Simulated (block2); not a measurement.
**DMRG/ANO-RCC-MB run of BCl2 (SMILES Cl[B]Cl)**

What is the vertical ionisation energy of BCl2 at DMRG/ANO-RCC-MB? 

Program for the calculation: block2 0.5.4.

2 further runs of the same task are left out: 2 set aside as unsound or not needed.

## Step 1: The system as given

The species is BCl2 (3 atoms), meant as a doublet with charge 0. SMILES: `Cl[B]Cl`. The coordinates come from a PBE0-D4/def2-TZVP relaxation.

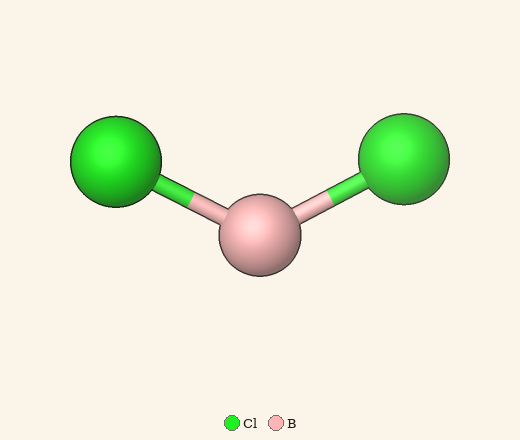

The structure, seen from a chosen angle (chlorine green, boron pink).

## Step 2: The energy at DMRG/ANO-RCC-MB

The input, integrals.py:

```python
from pyscf import ao2mo, cc, dft, gto, mcscf, mp, scf
from pyscf.tools import fcidump

mol = gto.M(atom=[
    ("Cl", (0.371500, -1.525600, 0.030000)),
    ("B", (-0.463900, -0.050300, -0.256900)),
    ("Cl", (0.081500, 1.511100, 0.213700)),
], basis="ano-rcc-mb", spin=1, verbose=4)
print("nao                      = %d" % (mol.nao))
mf = scf.ROHF(mol)
mf.conv_tol = 1e-10
mf.max_cycle = 200
mf.kernel()
if not mf.converged:
    mf = mf.newton().run(mf.mo_coeff, mf.mo_occ)
print("reference energy         = %.10f" % (mf.e_tot))
ref = scf.UHF(mol).run(mf.make_rdm1(), conv_tol=1e-10)
pt = mp.MP2(ref, frozen=11).run()
mycc = cc.CCSD(ref, frozen=11)
mycc.max_cycle = 150
mycc.kernel()
print("MP2 total energy         = %.10f" % (pt.e_tot))
if mycc.converged:
    print("CCSD total energy        = %.10f" % (mycc.e_tot))
    print(f"CCSD(T) total energy     = {mycc.e_tot + mycc.ccsd_t():.10f}")
ks = dft.UKS(mol, xc="lda,vwn5").set(conv_tol=1e-9, verbose=3).run(mf.make_rdm1())
if ks.converged:
    print(f"E(SVWN5)                 = {ks.e_tot:.8f}")
ks = dft.UKS(mol, xc="pbe0").set(conv_tol=1e-9, verbose=3).run(mf.make_rdm1())
if ks.converged:
    print("E(PBE0)                  = %.8f" % (ks.e_tot))
ks = dft.UKS(mol, xc="hse06").set(conv_tol=1e-9, verbose=3).run(mf.make_rdm1())
if ks.converged:
    print(f"E(HSE06)                 = {ks.e_tot:.8f}")
ks = dft.UKS(mol, xc="tpss").set(conv_tol=1e-9, verbose=3).run(mf.make_rdm1())
if ks.converged:
    print("E(TPSS)                  = %.8f" % (ks.e_tot))
occ_no, mo = mcscf.addons.make_natural_orbitals(mp.MP2(mf.to_uhf(), frozen=11).run())
mf.mo_coeff = mo
cas = mcscf.CASCI(mf, 12, 17)
h1, ecore = cas.get_h1eff()
fcidump.from_integrals("FCIDUMP", h1, cas.get_h2eff(), 12, 17, nuc=ecore, ms=1)
ci = mcscf.CASCI(mf, 12, (9, 8))
ci.fix_spin_(ss=0.75)
ci.fcisolver.conv_tol = 1e-10
ci.fcisolver.max_cycle = 200
ci.kernel()
print("exact diagonalisation    = %.10f" % (ci.e_tot))
```

The input, block.conf:

```
sym c1
orbitals FCIDUMP
nelec 17
spin 1
irrep 1
occ 2 2 2 2 2 2 2 2 1 0 0 0
cbias 0.2
schedule
0 75 1E-08 1E-04
2 100 1E-08 1E-05
6 100 1E-09 0.0
end
maxiter 12
sweep_tol 1E-07
gaopt default
mem 1g
num_thrds 1
prefix ./tmp
outputlevel 1
onepdm
```

Command:

```console
$ python integrals.py && block2main block.conf
```

Standard output:

```text
$ python integrals.py

[INPUT] verbose = 4
[INPUT] num. atoms = 3
[INPUT] num. electrons = 39
[INPUT] charge = 0
[INPUT] spin (= nelec alpha-beta = 2S) = 1
[INPUT] symmetry False subgroup None
[INPUT] Mole.unit = angstrom
[INPUT] Symbol           X                Y                Z      unit          X                Y                Z       unit  Magmom
[INPUT]  1 Cl     0.371500000000  -1.525600000000   0.030000000000 AA    0.702033255276  -2.882966175636   0.056691783737 Bohr   0.0
[INPUT]  2 B     -0.463900000000  -0.050300000000  -0.256900000000 AA   -0.876643949186  -0.095053224066  -0.485470641401 Bohr   0.0
[INPUT]  3 Cl     0.081500000000   1.511100000000   0.213700000000 AA    0.154012679152   2.855565146830   0.403834472820 Bohr   0.0

nuclear repulsion = 102.359078510122
number of shells = 6
number of NR pGTOs = 147
number of NR cGTOs = 23
basis = ano-rcc-mb
ecp = {}
CPU time:         2.08
nao                      = 23

******** <class 'pyscf.scf.rohf.ROHF'> ********
method = ROHF
initial guess = minao
damping factor = 0
level_shift factor = 0
DIIS = <class 'pyscf.scf.diis.CDIIS'>
diis_start_cycle = 1
diis_space = 8
diis_damp = 0
SCF conv_tol = 1e-10
SCF conv_tol_grad = None
SCF max_cycles = 200
direct_scf = True
direct_scf_tol = 1e-13
chkfile to save SCF result = tmpp0kqab0s
max_memory 1800 MB (current use 122 MB)
num. doubly occ = 19  num. singly occ = 1
[... 22 lines left out ...]
converged SCF energy = -942.802544985341
[... 57 lines left out ...]
converged SCF energy = -942.803135810727  <S^2> = 0.75361505  2S+1 = 2.0036118
[... 36 lines left out ...]
UCCSD converged
[... 2 lines left out ...]
CCSD total energy        = -942.8528314613
[... 11 lines left out ...]
converged SCF energy = -941.092512510263  <S^2> = 0.75268962  2S+1 = 2.0026878
[... 21 lines left out ...]
converged SCF energy = -944.084731442735  <S^2> = 0.75267598  2S+1 = 2.0026742
[... 26 lines left out ...]
sorting_mo_energy = False
[... 52 lines left out ...]
integral sym error =            0
[... 36 lines left out ...]
Sweep =    7 | Direction = backward | Bond dimension =  100 | Noise =  0.00e+00 | Dav threshold =  1.00e-09
Time elapsed =     19.102 | E =    -942.8557674333 | DE = 3.14e-08 | DW = 2.59202e-05

Final canonical form =  CRRRRRRRRRRR 0
DMRG Energy = -942.855767433328992
npdm string = ['(C+D)0']

Build NPDM MPO | Nsites =    12 | Nmaxops =  2 | SymbolFree = T | Cutoff = 0.00e+00
 Site =     0 /    12 .. L =        4 R =        1 M =            0 Tmid = 0.000 T = 0.000
 Site =     1 /    12 .. L =        4 R =       23 M =           23 Tmid = 0.000 T = 0.000
 Site =     2 /    12 .. L =        4 R =       21 M =           21 Tmid = 0.000 T = 0.000
 Site =     3 /    12 .. L =        4 R =       19 M =           19 Tmid = 0.000 T = 0.000
 Site =     4 /    12 .. L =        4 R =       17 M =           17 Tmid = 0.000 T = 0.000
 Site =     5 /    12 .. L =        4 R =       15 M =           15 Tmid = 0.000 T = 0.000
 Site =     6 /    12 .. L =        4 R =       13 M =           13 Tmid = 0.000 T = 0.000
 Site =     7 /    12 .. L =        4 R =       11 M =           11 Tmid = 0.000 T = 0.000
 Site =     8 /    12 .. L =        4 R =        9 M =            9 Tmid = 0.000 T = 0.000
 Site =     9 /    12 .. L =        4 R =        7 M =            7 Tmid = 0.000 T = 0.000
 Site =    10 /    12 .. L =        4 R =        5 M =            5 Tmid = 0.000 T = 0.000
 Site =    11 /    12 .. L =        1 R =        4 M =            4 Tmid = 0.000 T = 0.000
Ttotal =      0.000

Expectation | Direction =  forward | BRA bond dimension =  100 | KET bond dimension =  100
Time elapsed =      0.292
NPDM Sorting | Nsites =    12 | Nmaxops =  2 | DotSite = 2 | SymbolFree = T | Compressed = T | LowMem = F | Mem = 1.12 KB
Ttotal =      0.000

DMRG OCC =   1.999 1.999 1.995 1.993 1.988 1.976 1.980 1.977 1.003 0.043 0.028 0.019
```

Run time: 2.1 min. Hardware: 1 thread of Intel Xeon at 2.50GHz (Skylake/Cascade Lake), shared host; peak memory 0.2 GiB.

## Step 3: The singlet cation: a single-point energy at DMRG/ANO-RCC-MB

The input, prepare.py:

```python
from pyscf import ao2mo, cc, dft, gto, mcscf, mp, scf
from pyscf.tools import fcidump

mol = gto.M(atom=[
    ("Cl", (0.371500, -1.525600, 0.030000)),
    ("B", (-0.463900, -0.050300, -0.256900)),
    ("Cl", (0.081500, 1.511100, 0.213700)),
], basis="ano-rcc-mb", charge=1, spin=0, verbose=4)
print("basis functions: %d" % (mol.nao))
mf = scf.RHF(mol)
mf.conv_tol = 1e-10
mf.max_cycle = 200
mf.kernel()
if not mf.converged:
    mf = mf.newton().run(mf.mo_coeff, mf.mo_occ)
print(f"E(HF): {mf.e_tot:.10f}")
# MP2, CCSD and CCSD(T) with the same frozen core
ref = mf
pt = mp.MP2(ref, frozen=11).run()
mycc = cc.CCSD(ref, frozen=11)
mycc.max_cycle = 150
mycc.kernel()
print("E(MP2): %.10f" % (pt.e_tot))
if mycc.converged:
    print("CCSD total energy: %.10f" % (mycc.e_tot))
    print("CCSD(T) total energy: %.10f" % (mycc.e_tot + mycc.ccsd_t()))
    print(f"T1 diagnostic: {mycc.get_t1_diagnostic():.4f}")
# a few density functionals on the same geometry and basis
ks = dft.RKS(mol, xc="lda,vwn5").set(conv_tol=1e-9, verbose=3).run()
if ks.converged:
    print(f"E(SVWN5): {ks.e_tot:.8f}")
ks = dft.RKS(mol, xc="pbe0").set(conv_tol=1e-9, verbose=3).run()
if ks.converged:
    print(f"E(PBE0): {ks.e_tot:.8f}")
ks = dft.RKS(mol, xc="hse06").set(conv_tol=1e-9, verbose=3).run()
if ks.converged:
    print("E(HSE06): %.8f" % (ks.e_tot))
ks = dft.RKS(mol, xc="tpss").set(conv_tol=1e-9, verbose=3).run()
if ks.converged:
    print("E(TPSS): %.8f" % (ks.e_tot))
# natural orbitals of MP2 give a compact matrix product state
occ_no, mo = mcscf.addons.make_natural_orbitals(mp.MP2(mf, frozen=11).run())
mf.mo_coeff = mo
# FCIDUMP for the DMRG program
cas = mcscf.CASCI(mf, 12, 16)
h1, ecore = cas.get_h1eff()
fcidump.from_integrals("FCIDUMP", h1, cas.get_h2eff(), 12, 16, nuc=ecore, ms=0)
# exact diagonalisation in the same space
ci = mcscf.CASCI(mf, 12, (8, 8))
ci.fix_spin_(ss=0)
ci.fcisolver.conv_tol = 1e-10
ci.fcisolver.max_cycle = 200
ci.kernel()
print("exact diagonalisation: %.10f" % (ci.e_tot))
```

The input, dmrg.conf:

```
sym c1
orbitals FCIDUMP
nelec 16
spin 0
irrep 1
occ 2 2 2 2 2 2 2 2 0 0 0 0
cbias 0.1
schedule
0 50 1E-07 1E-04
4 75 1E-07 1E-04
6 100 1E-07 1E-05
9 100 1E-08 0.0
end
maxiter 15
sweep_tol 1E-06
fiedler
mem 2g
num_thrds 1
prefix ./tmp
outputlevel 1
onepdm
```

Command:

```console
$ python prepare.py && block2main dmrg.conf
```

Standard output:

```text
$ python prepare.py

[INPUT] verbose = 4
[INPUT] num. atoms = 3
[INPUT] num. electrons = 38
[INPUT] charge = 1
[INPUT] spin (= nelec alpha-beta = 2S) = 0
[INPUT] symmetry False subgroup None
[INPUT] Mole.unit = angstrom
[INPUT] Symbol           X                Y                Z      unit          X                Y                Z       unit  Magmom
[INPUT]  1 Cl     0.371500000000  -1.525600000000   0.030000000000 AA    0.702033255276  -2.882966175636   0.056691783737 Bohr   0.0
[INPUT]  2 B     -0.463900000000  -0.050300000000  -0.256900000000 AA   -0.876643949186  -0.095053224066  -0.485470641401 Bohr   0.0
[INPUT]  3 Cl     0.081500000000   1.511100000000   0.213700000000 AA    0.154012679152   2.855565146830   0.403834472820 Bohr   0.0

nuclear repulsion = 102.359078510122
number of shells = 6
number of NR pGTOs = 147
number of NR cGTOs = 23
basis = ano-rcc-mb
ecp = {}
CPU time:         1.65
basis functions: 23

******** <class 'pyscf.scf.hf.RHF'> ********
method = RHF
initial guess = minao
damping factor = 0
level_shift factor = 0
DIIS = <class 'pyscf.scf.diis.CDIIS'>
diis_start_cycle = 1
diis_space = 8
diis_damp = 0
SCF conv_tol = 1e-10
SCF conv_tol_grad = None
SCF max_cycles = 200
direct_scf = True
direct_scf_tol = 1e-13
chkfile to save SCF result = tmpm2eo7z94
max_memory 1800 MB (current use 122 MB)
Set gradient conv threshold to 1e-05
[... 22 lines left out ...]
converged SCF energy = -942.417412542928
[... 23 lines left out ...]
Init t2, MP2 energy = -942.487775387943  E_corr(MP2) -0.0703628450148621
[... 12 lines left out ...]
CCSD converged
[... 2 lines left out ...]
CCSD total energy: -942.5003384967
[... 1 line left out ...]
CCSD(T) total energy: -942.5067384029
[... 10 lines left out ...]
converged SCF energy = -940.709483634053
[... 10 lines left out ...]
converged SCF energy = -943.648930062728
[... 10 lines left out ...]
converged SCF energy = -943.689955328627
[... 10 lines left out ...]
converged SCF energy = -944.037697806722
[... 15 lines left out ...]
sorting_mo_energy = False
[... 14 lines left out ...]
CASCI converged
[... 38 lines left out ...]
integral sym error =            0
[... 45 lines left out ...]
Sweep =   10 | Direction =  forward | Bond dimension =  100 | Noise =  0.00e+00 | Dav threshold =  1.00e-08
Time elapsed =     19.236 | E =    -942.5075867925 | DE = -2.24e-07 | DW = 4.05720e-06

Final canonical form =  LLLLLLLLLLLC 10
DMRG Energy = -942.507586792532379
npdm string = ['(C+D)0']

Build NPDM MPO | Nsites =    12 | Nmaxops =  2 | SymbolFree = T | Cutoff = 0.00e+00
 Site =     0 /    12 .. L =        4 R =        1 M =            0 Tmid = 0.000 T = 0.000
 Site =     1 /    12 .. L =        4 R =       23 M =           23 Tmid = 0.000 T = 0.000
 Site =     2 /    12 .. L =        4 R =       21 M =           21 Tmid = 0.000 T = 0.000
 Site =     3 /    12 .. L =        4 R =       19 M =           19 Tmid = 0.000 T = 0.000
 Site =     4 /    12 .. L =        4 R =       17 M =           17 Tmid = 0.000 T = 0.000
 Site =     5 /    12 .. L =        4 R =       15 M =           15 Tmid = 0.000 T = 0.000
 Site =     6 /    12 .. L =        4 R =       13 M =           13 Tmid = 0.000 T = 0.000
 Site =     7 /    12 .. L =        4 R =       11 M =           11 Tmid = 0.000 T = 0.000
 Site =     8 /    12 .. L =        4 R =        9 M =            9 Tmid = 0.000 T = 0.000
 Site =     9 /    12 .. L =        4 R =        7 M =            7 Tmid = 0.000 T = 0.000
 Site =    10 /    12 .. L =        4 R =        5 M =            5 Tmid = 0.000 T = 0.000
 Site =    11 /    12 .. L =        1 R =        4 M =            4 Tmid = 0.000 T = 0.000
Ttotal =      0.000

Expectation | Direction = backward | BRA bond dimension =  100 | KET bond dimension =  100
Time elapsed =      0.700
NPDM Sorting | Nsites =    12 | Nmaxops =  2 | DotSite = 2 | SymbolFree = T | Compressed = T | LowMem = F | Mem = 1.12 KB
Ttotal =      0.000

DMRG OCC =   1.999 1.998 1.982 1.981 1.977 1.969 1.958 1.941 0.081 0.057 0.032 0.026
```

Wall time 92 s (1 thread of Intel Xeon at 2.50GHz (Skylake/Cascade Lake), shared host); peak memory 0.2 GiB.

## Step 4: Summary of results

Level: DMRG/ANO-RCC-MB, 11 core orbitals frozen.

| quantity | value |
| --- | --- |
| run 1, DMRG/ANO-RCC-MB: total energy | -942.85577 Eh |
| singlet cation: total energy | -942.50759 Eh |
| singlet cation: T1 diagnostic of the CCSD step | 0.027 |
| vertical ionisation energy (to the singlet cation) | 9.474 eV |

**Reading.** Removing an electron at fixed nuclei costs 9.47 eV (218 kcal/mol). Only the singlet of the ionised species was computed; a triplet could lie lower. In a minimal basis such a difference can be off by several eV, whatever the method. The basis (run 1, DMRG/ANO-RCC-MB) was made for a relativistic Hamiltonian, but the run is non-relativistic. The T1 diagnostic (singlet cation) of 0.027 is above the customary mark for such species, so a single reference may not serve. The basis (singlet cation) was made for a relativistic Hamiltonian, but the run is non-relativistic.
